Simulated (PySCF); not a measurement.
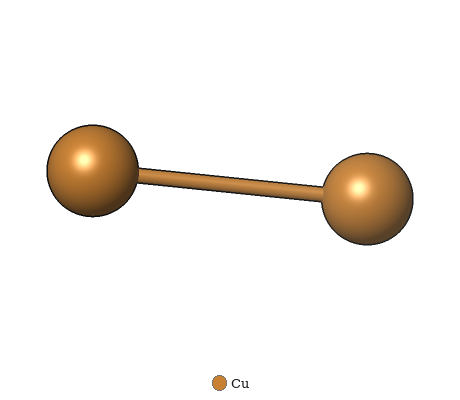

The picture comes from a calculation with PySCF.

The picture shows a molecular structure as a ball-and-stick model. Every bond is drawn as one stick, whatever its order.

Charge 0, singlet.

### Which formula does it have?

Cu₂, 2 atoms: 2 copper.

### Give the symmetry (Schoenflies symbol).

D∞h.

The PBE0-D3(BJ)/def2-SVP geometry optimisation behind this (2 atoms in its input) took 5.5 s on one thread of Arm Neoverse V1, with a peak memory of 0.28 GiB. The host was shared with other jobs.
